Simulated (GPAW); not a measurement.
**GeSe (honeycomb monolayer): sheet polarisability**

Wanted: the sheet polarisability of GeSe (honeycomb monolayer), with cost.

Calculated with GPAW 26.7.0; LDA and many-body steps on it, plane waves.

### 1. The structure

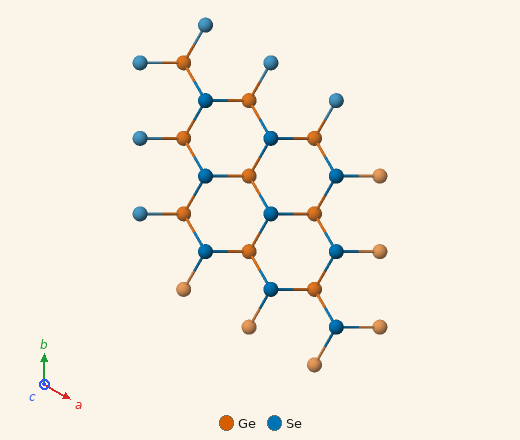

The starting structure, seen from above (germanium orange, selenium blue). 3×3×1 cells are drawn. Some periodic images of atoms are drawn too.

The cell holds 2 atoms: 1 Ge and 1 Se. Cell: a = 3.545 Å, b = 3.545 Å, c = 11.400 Å, α = 90.0°, β = 90.0°, γ = 120.0°. Vacuum lies along c.

As a file:

```xyz
2
Lattice="3.5450 0.0000 0.0000 -1.7725 3.0701 0.0000 0.0000 0.0000 11.4000" Properties=species:S:1:pos:R:3
Ge    0.0000    2.0467    4.9764
Se    1.7725    1.0234    6.4235
```

The structure was relaxed with LDA. The runs that relaxed it are not among those shown.

### 2. Empty states on the mesh, 21×21×1 mesh, 165 bands

This step: GPAW 26.7.0; DFT, LDA, plane waves, PAW.

The sums over transitions need many empty states on a uniform mesh; this step solves for them.

Input file run.py:

```python
import json
import numpy as np
from gpaw.mpi import world
from gpaw import GPAW

calc = GPAW('gs.gpw').fixed_density(kpts={'size': (21, 21, 1), 'gamma': True},
    nbands=192,
    convergence={'bands': 165},
    txt='nscf.txt')
calc.write('full.gpw', mode='all')
res = {}
kpts = calc.get_ibz_k_points()
res['kpts'] = kpts
res['eigenvalues'] = [calc.get_eigenvalues(kpt=k) for k in range(len(kpts))]
res['n_electrons'] = calc.get_number_of_electrons()

if world.rank == 0:
    with open('result.json', 'w') as f:
        json.dump(res, f, default=lambda x: x.tolist())
```

Launch:

```sh
> mpirun -n 4 gpaw python run.py
```

Numbers of over 12 decimals in the logs are rounded to 6 here.

Log:

```text
Diagonalizing LCAO Hamiltonian
Converting LCAO to pw mode
convergence criteria:
- Maximum integral of absolute [eigenst]ate change: 4e-08 eV^2 / valence electron
maximum number of iterations: 100

SCF iterations
|iter     |     time |      energy | eigst |  dens |
|iter:   1|  |             | +4.67 |       |
|iter:   2|  |             | +3.48 |       |
|iter:   3|  |             | +2.37 |       |
[...]
|iter:  14|  |             | -6.91 |       |
|iter:  15|  |             | -7.26 |       |
|iter:  16|  |             | -7.59c|       |
SCF steps: 16
  __  _  _
 | _ |_)|_||  |
 |__||  | ||/\| - 26.7.0

Input parameters:
  mode=PW(ecut=450.000000),
  convergence={'bands': 165},
  gpts=array([18, 18, 56]),
  kpts=MonkhorstPack(size=(21, 21, 1), gamma=True),
  maxiter=100,
  nbands=192,
  occupations=Occupations(name='fermi-dirac', width=0.001, fixmagmom=False),
  parallel={},
  xc=XC(name='LDA')
# Writing to full.gpw (mode='all')
  [... matrices ...]

timing:  # [seconds]
  Total: 0.139  # ━━━━━━━━━━━━━━━━━━━━━━━━━━━━━━━━━━━━━━━━━━━━━━━━━━━━━━━━━━━
```

Elapsed: 3.5 min, on 4 MPI ranks of Arm Neoverse V1, shared host; peak memory 1.2 GiB.

Numbers from this step:

- gap: 2.116 eV
- k of the valence top: 0, 0, 0
- k of the conduction bottom: 0.3333, 0, 0
- least direct gap: 2.479 eV
- k points computed: 48
- lowest point of the top converged band, above the valence top: 66.2967 eV

On this mesh the gap is 2.116 eV.

### 3. RPA response

The response function is computed on a frequency grid, with local fields up to the given cutoff.

This step: linear response, RPA, on LDA, plane waves, PAW.

Input file run.py:

```python
import json
import numpy as np
from gpaw.mpi import world
from gpaw.response.df import DielectricFunction

df = DielectricFunction('full.gpw',
    ecut=50,
    nbands=165,
    eta=0.2,
    frequencies={'type': 'nonlinear', 'domega0': 0.05, 'omega2': 10.0},
    intraband=False,
    truncation='2D',
    txt='df.txt')
res = {'optical': {}, 'eels': []}
for d in 'x':
    y0, y = df.get_polarizability(direction=d, xc='RPA', filename=None)
    res['optical'][d] = [y0.real, y0.imag, y.real, y.imag]
res['w'] = df.get_frequencies()
for q_c in [[0.0476190476, 0, 0], [0.2380952381, 0, 0], [0.4761904762, 0, 0], [0.7619047619, 0, 0], [1.2380952381, 0, 0]]:
    res['eels'].append(df.get_eels_spectrum(q_c=q_c, xc='RPA', filename=None))

if world.rank == 0:
    with open('result.json', 'w') as f:
        json.dump(res, f, default=lambda x: x.tolist())
```

Launch:

```sh
> mpirun -n 4 gpaw python run.py
```

Log:

```text
Using integrator: PointIntegrator
NonLinearFrequencyDescriptor(from 0.000 to 83.949 eV, 376 points)
Nonperiodic BCs:  [False False  True]
Using integrator: PointIntegrator
NonLinearFrequencyDescriptor(from 0.000 to 83.949 eV, 376 points)
Nonperiodic BCs:  [False False  True]

Calculating chi0 body with:
    Ground state adapter containing:
    Number of spins: 1
    Number of kpoints: 441
    Number of irreducible kpoints: 48
    Number of completely occupied states: 5
    Number of partially occupied states: 5
    Occupied states memory: 1.38427734375 M / cpu

    Linear response parametrization:
    q_c: [0.0, 0.0, 0.0]
    Number of frequency points: 376
    Planewave cutoff: 50.0
    Number of bands: 165
    Number of planewaves: 97
    Broadening (eta): 0.2
    comm.size: 4
    kncomm.size: 4
    blockcomm.size: 1

    Memory estimate of potentially large arrays:
        chi0_wGG: 53.982300 M / cpu
Integrating chi0 body.

Symmetries of q_c:
    Direct symmetries (Uq -> q): 6
    Indirect symmetries (TUq -> q): 6
In total 12 allowed symmetries.

  [... matrices ...]
48 groups of equivalent kpoints. 89.115646% reduction.

Integral kind: spectral function

Calculating chi0 optical extensions with:
    Ground state adapter containing:
    Number of spins: 1
    Number of kpoints: 441
    Number of irreducible kpoints: 48
    Number of completely occupied states: 5
    Number of partially occupied states: 5
    Occupied states memory: 1.38427734375 M / cpu

    Linear response parametrization:
    Number of frequency points: 376
    Planewave cutoff: 50.0
    Number of bands: 165
    Number of planewaves: 97
    Broadening (eta): 0.2
Integrating chi0 head and wings.

Symmetries of q_c:
    Direct symmetries (Uq -> q): 6
    Indirect symmetries (TUq -> q): 6
In total 12 allowed symmetries.

  [... matrices ...]
48 groups of equivalent kpoints. 89.115646% reduction.

Integral kind: spectral function wings

Calculating chi0 body with:
    Ground state adapter containing:
    Number of spins: 1
    Number of kpoints: 441
    Number of irreducible kpoints: 48
    Number of completely occupied states: 5
    Number of partially occupied states: 5
    Occupied states memory: 1.38427734375 M / cpu

    Linear response parametrization:
    q_c: [0.0476190476, 0.0, 0.0]
    Number of frequency points: 376
    Planewave cutoff: 50.0
    Number of bands: 165
    Number of planewaves: 91
    Broadening (eta): 0.2
    comm.size: 4
    kncomm.size: 4
    blockcomm.size: 1

    Memory estimate of potentially large arrays:
        chi0_wGG: 47.510620 M / cpu
Integrating chi0 body.

Symmetries of q_c:
    Direct symmetries (Uq -> q): 2
    Indirect symmetries (TUq -> q): 0
In total 2 allowed symmetries.

  [... matrices ...]
231 groups of equivalent kpoints. 47.619048% reduction.

Integral kind: spectral function

[... 4 further calls ...]
```

The job ended after 2 min (4 MPI ranks; peak memory 1.6 GiB; 8.1 min of CPU time).

This step gave:

* static polarisability of the sheet (Å): 3.362
* the same without local fields: 3.889

The static value is 3.36.

The Im polarisability of the sheet has structure finer than the step of the table below, so its rows give means over 2.5 eV, whole bins alone (the curve runs from 0 to 39.8 eV). Peaks (eV: height): xx, no local fields 3.60: 9.14; xx, local fields 3.60: 8.16.

RPA, broadening 0.2 eV. The Im polarisability of the sheet by photon energy; means over each step:

```
photon energy (eV)  xx, no local fields (Å)  xx, local fields (Å)
               2.5                     3.44                  2.80
               5.0                     4.55                  4.01
               7.5                     1.26                  1.34
              10.0                    0.673                 0.581
              12.5                    0.374                 0.414
              15.0                    0.163                 0.169
              17.5                    0.115                 0.123
              20.0                   0.0665                 0.100
              22.5                   0.0462                0.0678
              25.0                   0.0317                0.0496
              27.5                   0.0230                0.0378
              30.0                   0.0172                0.0320
              32.5                   0.0134                0.0267
              35.0                  0.00975                0.0211
              37.5                  0.00769                0.0168
```

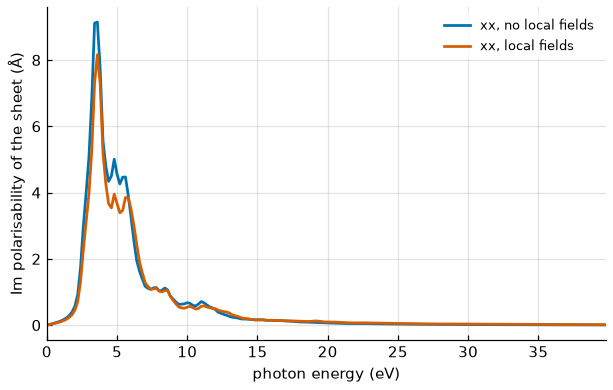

Im polarisability of the sheet, plotted against photon energy.

### 4. RPA response, local-field cutoff (21×21×1 mesh, 165 bands, screening to 15 eV, broadening 0.2 eV)

run.py, as its differences from that of step 3:

```diff
@@ -6,3 +6,3 @@
 df = DielectricFunction('full.gpw',
-    ecut=50,
+    ecut=15,
     nbands=165,
@@ -18,3 +18,3 @@
 res['w'] = df.get_frequencies()
-for q_c in [[0.0476190476, 0, 0], [0.2380952381, 0, 0], [0.4761904762, 0, 0], [0.7619047619, 0, 0], [1.2380952381, 0, 0]]:
+for q_c in [[0.4761904762, 0, 0]]:
     res['eels'].append(df.get_eels_spectrum(q_c=q_c, xc='RPA', filename=None))
```

Launch:

```sh
> mpirun -n 4 gpaw python run.py
```

Log:

```text
Using integrator: PointIntegrator
NonLinearFrequencyDescriptor(from 0.000 to 83.949 eV, 376 points)
Nonperiodic BCs:  [False False  True]
Using integrator: PointIntegrator
NonLinearFrequencyDescriptor(from 0.000 to 83.949 eV, 376 points)
Nonperiodic BCs:  [False False  True]

Calculating chi0 body with:
    Ground state adapter containing:
    Number of spins: 1
    Number of kpoints: 441
    Number of irreducible kpoints: 48
    Number of completely occupied states: 5
    Number of partially occupied states: 5
    Occupied states memory: 1.38427734375 M / cpu

    Linear response parametrization:
    q_c: [0.0, 0.0, 0.0]
    Number of frequency points: 376
    Planewave cutoff: 15.0
    Number of bands: 165
    Number of planewaves: 7
    Broadening (eta): 0.2
    comm.size: 4
    kncomm.size: 4
    blockcomm.size: 1

    Memory estimate of potentially large arrays:
        chi0_wGG: 0.281128 M / cpu
Integrating chi0 body.

Symmetries of q_c:
    Direct symmetries (Uq -> q): 6
    Indirect symmetries (TUq -> q): 6
In total 12 allowed symmetries.

  [... matrices ...]
48 groups of equivalent kpoints. 89.115646% reduction.

Integral kind: spectral function

Calculating chi0 optical extensions with:
    Ground state adapter containing:
    Number of spins: 1
    Number of kpoints: 441
    Number of irreducible kpoints: 48
    Number of completely occupied states: 5
    Number of partially occupied states: 5
    Occupied states memory: 1.38427734375 M / cpu

    Linear response parametrization:
    Number of frequency points: 376
    Planewave cutoff: 15.0
    Number of bands: 165
    Number of planewaves: 7
    Broadening (eta): 0.2
Integrating chi0 head and wings.

Symmetries of q_c:
    Direct symmetries (Uq -> q): 6
    Indirect symmetries (TUq -> q): 6
In total 12 allowed symmetries.

  [... matrices ...]
48 groups of equivalent kpoints. 89.115646% reduction.

Integral kind: spectral function wings

Calculating chi0 body with:
    Ground state adapter containing:
    Number of spins: 1
    Number of kpoints: 441
    Number of irreducible kpoints: 48
    Number of completely occupied states: 5
    Number of partially occupied states: 5
    Occupied states memory: 1.38427734375 M / cpu

    Linear response parametrization:
    q_c: [0.4761904762, 0.0, 0.0]
    Number of frequency points: 376
    Planewave cutoff: 15.0
    Number of bands: 165
    Number of planewaves: 20
    Broadening (eta): 0.2
    comm.size: 4
    kncomm.size: 4
    blockcomm.size: 1

    Memory estimate of potentially large arrays:
        chi0_wGG: 2.294921875 M / cpu
Integrating chi0 body.

Symmetries of q_c:
    Direct symmetries (Uq -> q): 2
    Indirect symmetries (TUq -> q): 0
In total 2 allowed symmetries.

  [... matrices ...]
231 groups of equivalent kpoints. 47.619048% reduction.

Integral kind: spectral function
```

Run time: 32 s. Hardware: 4 MPI ranks; peak memory 1.2 GiB.

Numbers from this step:

```
static polarisability of the sheet (Å) : 3.889
the same without local fields          : 3.889
```

The static value is 3.89.

### 5. RPA response, fewer bands (21×21×1 mesh, 7 bands, screening to 50 eV, broadening 0.2 eV)

run.py, as its differences from that of step 4:

```diff
@@ -6,4 +6,4 @@
 df = DielectricFunction('full.gpw',
-    ecut=15,
-    nbands=165,
+    ecut=50,
+    nbands=7,
     eta=0.2,
@@ -18,3 +18,3 @@
 res['w'] = df.get_frequencies()
-for q_c in [[0.4761904762, 0, 0]]:
+for q_c in []:
     res['eels'].append(df.get_eels_spectrum(q_c=q_c, xc='RPA', filename=None))
```

Launch:

```sh
> mpirun -n 4 gpaw python run.py
```

Log:

```text
Using integrator: PointIntegrator
NonLinearFrequencyDescriptor(from 0.000 to 18.897 eV, 213 points)
Nonperiodic BCs:  [False False  True]
Using integrator: PointIntegrator
NonLinearFrequencyDescriptor(from 0.000 to 18.897 eV, 213 points)
Nonperiodic BCs:  [False False  True]

Calculating chi0 body with:
    Ground state adapter containing:
    Number of spins: 1
    Number of kpoints: 441
    Number of irreducible kpoints: 48
    Number of completely occupied states: 5
    Number of partially occupied states: 5
    Occupied states memory: 1.38427734375 M / cpu

    Linear response parametrization:
    q_c: [0.0, 0.0, 0.0]
    Number of frequency points: 213
    Planewave cutoff: 50.0
    Number of bands: 7
    Number of planewaves: 97
    Broadening (eta): 0.2
    comm.size: 4
    kncomm.size: 4
    blockcomm.size: 1

    Memory estimate of potentially large arrays:
        chi0_wGG: 30.580399 M / cpu
Integrating chi0 body.

Symmetries of q_c:
    Direct symmetries (Uq -> q): 6
    Indirect symmetries (TUq -> q): 6
In total 12 allowed symmetries.

  [... matrices ...]
48 groups of equivalent kpoints. 89.115646% reduction.

Integral kind: spectral function

Calculating chi0 optical extensions with:
    Ground state adapter containing:
    Number of spins: 1
    Number of kpoints: 441
    Number of irreducible kpoints: 48
    Number of completely occupied states: 5
    Number of partially occupied states: 5
    Occupied states memory: 1.38427734375 M / cpu

    Linear response parametrization:
    Number of frequency points: 213
    Planewave cutoff: 50.0
    Number of bands: 7
    Number of planewaves: 97
    Broadening (eta): 0.2
Integrating chi0 head and wings.

Symmetries of q_c:
    Direct symmetries (Uq -> q): 6
    Indirect symmetries (TUq -> q): 6
In total 12 allowed symmetries.

  [... matrices ...]
48 groups of equivalent kpoints. 89.115646% reduction.

Integral kind: spectral function wings
```

Wall time 4.1 s (4 MPI ranks); peak memory 0.64 GiB.

Numbers from this step:

```yaml
static_polarisability_of_the_sheet_a: 3.024
the_same_without_local_fields: 3.344
```

### 6. RPA response, scissors (21×21×1 mesh, 165 bands, screening to 50 eV, broadening 0.2 eV)

run.py, as its differences from that of step 5:

```diff
@@ -7,3 +7,3 @@
     ecut=50,
-    nbands=7,
+    nbands=165,
     eta=0.2,
@@ -12,2 +12,3 @@
     truncation='2D',
+    eshift=1.0,
     txt='df.txt')
```

Launch:

```sh
> mpirun -n 4 gpaw python run.py
```

Log:

```text
Using integrator: PointIntegrator
NonLinearFrequencyDescriptor(from 0.000 to 83.949 eV, 376 points)
Nonperiodic BCs:  [False False  True]
Using integrator: PointIntegrator
NonLinearFrequencyDescriptor(from 0.000 to 83.949 eV, 376 points)
Nonperiodic BCs:  [False False  True]

Calculating chi0 body with:
    Ground state adapter containing:
    Number of spins: 1
    Number of kpoints: 441
    Number of irreducible kpoints: 48
    Number of completely occupied states: 5
    Number of partially occupied states: 5
    Occupied states memory: 1.38427734375 M / cpu

[...]
Number of spins: 1
    Number of kpoints: 441
    Number of irreducible kpoints: 48
    Number of completely occupied states: 5
    Number of partially occupied states: 5
    Occupied states memory: 1.38427734375 M / cpu

    Linear response parametrization:
    Number of frequency points: 376
    Planewave cutoff: 50.0
    Number of bands: 165
    Number of planewaves: 97
    Broadening (eta): 0.2
Integrating chi0 head and wings.

Symmetries of q_c:
    Direct symmetries (Uq -> q): 6
    Indirect symmetries (TUq -> q): 6
In total 12 allowed symmetries.

  [... matrices ...]
48 groups of equivalent kpoints. 89.115646% reduction.

Integral kind: spectral function wings
```

Run time: 13 s. Hardware: 4 MPI ranks; peak memory 1.6 GiB; 52 s of CPU time.

This step gave:

```yaml
static_polarisability_of_the_sheet_a: 2.740
the_same_without_local_fields: 3.124
```

The static value is 2.74.

The Im polarisability of the sheet has structure finer than the step of the table below, so its rows give means over 2 eV, whole bins alone (the curve runs from 0 to 39.8 eV). Peaks (eV: height): xx, no local fields 4.6: 9.16; xx, local fields 4.6: 8.22.

RPA, broadening 0.2 eV. The Im polarisability of the sheet by photon energy; means over each step:

```
photon energy (eV)  xx, no local fields (Å)  xx, local fields (Å)
                 2                    0.205                 0.167
                 4                     5.07                  4.25
                 6                     4.47                  3.83
                 8                     1.53                  1.73
                10                    0.836                 0.782
                12                    0.612                 0.540
                14                    0.284                 0.356
                16                    0.163                 0.170
                18                    0.127                 0.133
                20                   0.0818                 0.115
                22                   0.0552                0.0847
                24                   0.0444                0.0678
                26                   0.0318                0.0508
                28                   0.0244                0.0405
                30                   0.0197                0.0361
                32                   0.0156                0.0295
                34                   0.0127                0.0272
                36                  0.00982                0.0217
                38                  0.00830                0.0183
```

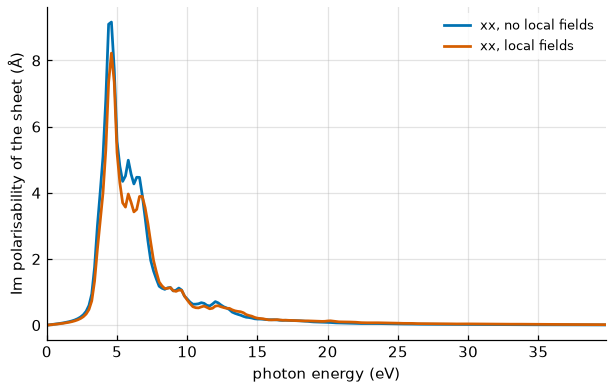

Im polarisability of the sheet against photon energy.

### 7. RPA response, unknown integration mode (21×21×1 mesh, 165 bands, screening to 30 eV, broadening 0.2 eV)

run.py, as its differences from that of step 6:

```diff
@@ -6,3 +6,3 @@
 df = DielectricFunction('full.gpw',
-    ecut=50,
+    ecut=30,
     nbands=165,
@@ -12,3 +12,3 @@
     truncation='2D',
-    eshift=1.0,
+    integrationmode='gaussian',
     txt='df.txt')
```

Launch:

```sh
> mpirun -n 4 gpaw python run.py
```

Log:

```text

--- the script ended with ---
ValueError: Integration mode "gaussian" not implemented.
```

Run time: 13 s. Hardware: 4 MPI ranks; peak memory 0.61 GiB.

The run stopped with an error after 13 s.

The program's words: ValueError: Integration mode "gaussian" not implemented.

The fault put into this input: unknown integration mode.

### 8. The runs together

Times are wall times on 4 MPI ranks of Arm Neoverse V1, shared host, good to a factor of about two.

The polarisability of a sheet is α = (ε − 1) L / 4π, with L the height of the cell, and does not depend on L.

```
                                                                                              run  static polarisability (Å)  without local fields   time
                                                                                     RPA response                       3.36                  3.89  2 min
RPA response, local-field cutoff (21×21×1 mesh, 165 bands, screening to 15 eV, broadening 0.2 eV)                       3.89                  3.89   32 s
         RPA response, fewer bands (21×21×1 mesh, 7 bands, screening to 50 eV, broadening 0.2 eV)                       3.02                  3.34  4.1 s
          RPA response, scissors (21×21×1 mesh, 165 bands, screening to 50 eV, broadening 0.2 eV)                       2.74                  3.12   13 s
```

### 9. What came out

```json
{
 "RPA response": "static polarisability (Å) 3.36",
 "RPA response, local-field cutoff (21×21×1 mesh, 165 bands, screening to 15 eV, broadening 0.2 eV)": "static polarisability (Å) 3.89",
 "RPA response, fewer bands (21×21×1 mesh, 7 bands, screening to 50 eV, broadening 0.2 eV)": "static polarisability (Å) 3.02",
 "RPA response, scissors (21×21×1 mesh, 165 bands, screening to 50 eV, broadening 0.2 eV)": "static polarisability (Å) 2.74"
}
```

What this shows: In the optical limit the electronic static polarisability (Å) is 3.36, against 3.89 without local fields. RPA response, local-field cutoff (21×21×1 mesh, 165 bands, screening to 15 eV, broadening 0.2 eV): static polarisability (Å) = 3.89. RPA response, fewer bands (21×21×1 mesh, 7 bands, screening to 50 eV, broadening 0.2 eV): static polarisability (Å) = 3.02. RPA response, scissors (21×21×1 mesh, 165 bands, screening to 50 eV, broadening 0.2 eV): static polarisability (Å) = 2.74. ε(0) converges slowly with a Γ-centred mesh, and this one is not shown settled. Unless a shift is named, the levels are those of the density functional, and only a kernel with a long-range part can bind an exciton.

[Paths, hosts, dates, memory and timing lines, banners, echoed tables and standing remarks are left out of the program output.]

[Logs are printed without paths, hosts, clocks, repeated set-up lines and the standing remarks that a program may print on its own settings, such as how far it seeks lower states.]

[Runs of the session that timed out or met a known fault of the program may be left out.]

[Hosts, paths, dates, database ids (printed as entryN), source tags and the programs' standing remarks are cut or masked in the printed files.]
